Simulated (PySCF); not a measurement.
## Electronic structure of C3H12O2Si2 (SMILES CCCO[SiH2]O[SiH3]) in real space

Input file:

```
{"job": {"kind": "nmr", "xc": "PBE0", "basis": "pcSseg-1"}, "charge": 0, "multiplicity": 1}
C     -2.264366     0.158076     1.134876
C     -2.063732    -0.997585     0.163175
C     -1.172963    -0.603308    -1.014614
O      0.124763    -0.317661    -0.581353
Si     0.983038     1.041501    -0.716688
O      2.304224     0.800021     0.170154
Si     3.427928     0.010475     1.022836
H     -1.304240     0.495237     1.517175
H     -2.752313     0.994240     0.638020
H     -2.881766    -0.154122     1.973802
H     -3.026336    -1.329899    -0.230549
H     -1.596809    -1.835536     0.683319
H     -1.110057    -1.434636    -1.727410
H     -1.602665     0.260769    -1.534297
H      0.306973     2.200258    -0.134706
H      1.413329     1.265639    -2.096019
H      4.671606     0.161300     0.268219
H      3.475278     0.690611     2.317039
H      3.058303    -1.396130     1.169886
```

Launched as:

```sh
OMP_NUM_THREADS=1 python probes_run.py task.json out
```

Geometry: GFN2-xTB.

The calculation used PBE0/pcSseg-1, SCF density, gas phase, non-relativistic in PySCF.

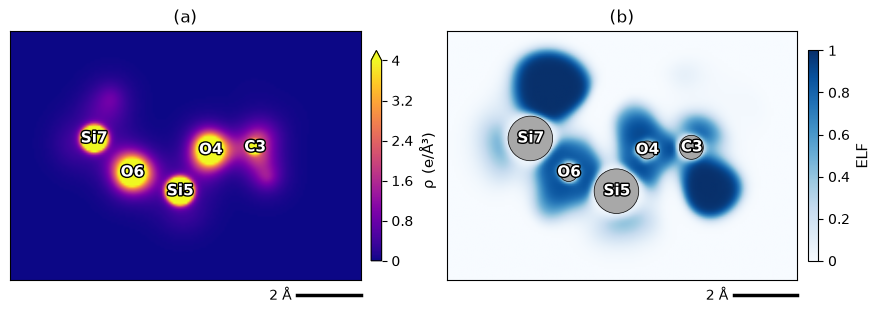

Figure 1. (a) electron density; (b) electron localisation function on the plane of atoms O4, Si5 and O6. Grey discs cover the atomic cores in the ELF map.

Read the bonding off the picture.

Answer. The plane passes through C, O and Si nuclei. C–O (1.40 Å): ρ at the midpoint is about 2.1 e/Å³, with its minimum of 1.8 e/Å³ about 0.5 Å from C; the ELF peaks at about 0.90 between the atoms (a shared but strongly polarised pair). Si–O (1.61 Å): ρ is about 1.2 e/Å³ halfway; the ELF peaks at about 0.85 between the atoms; a short, strongly polar bond. The ELF also peaks beside O6 and O4, away from the bonds: lone-pair regions.

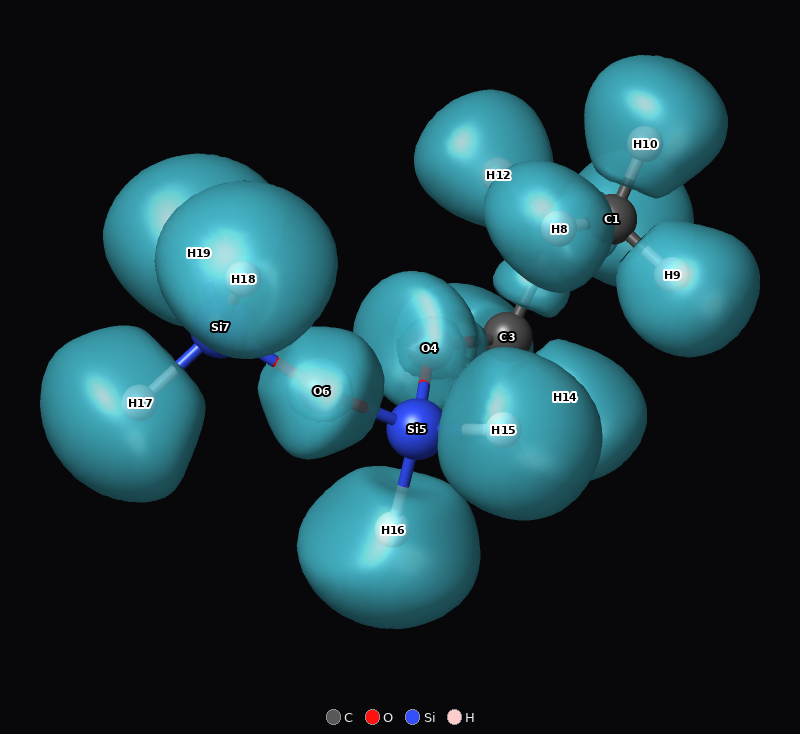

Figure 2. Isosurface of the electron localisation function at 0.75 (cyan), seen at a tilt. Core shells and regions of very low density are left out.

Identify the bonds, lone pairs and shells in this picture.

Answer. The surface consists of two regions between bonded C–C atoms (shared pairs), twelve regions around hydrogen nuclei and two regions on O in which the atom's valence shell and bonds are merged.


 C–C (1.52 Å): the ELF peaks at about 0.95 between the atoms: a covalent bond.

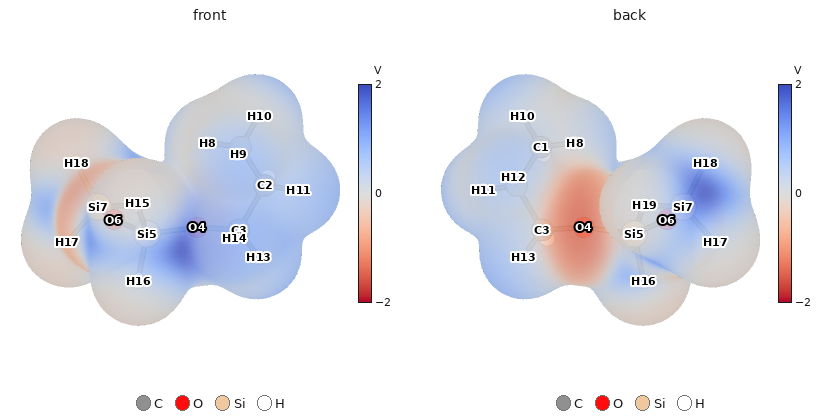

Figure 3. The electrostatic potential painted on the density surface at 0.002 e/bohr³, seen from the front and from behind; red is negative and blue positive.

Which sites attract a positive test charge, and which a negative one?

Answer. A positive charge is drawn to the negative regions and a negative charge to the positive ones. The most negative region (about −1.2 V) lies over O4, the most positive (about +1.6 V) over Si5 and Si7. O4 is a likely acceptor of a hydrogen bond.

Cost: the PBE0/pcSseg-1 NMR shielding run behind this (19 atoms in its input) took 73 s on one thread of Arm Neoverse N1, with a peak memory of 0.85 GiB. The host was shared, so the time is rough.
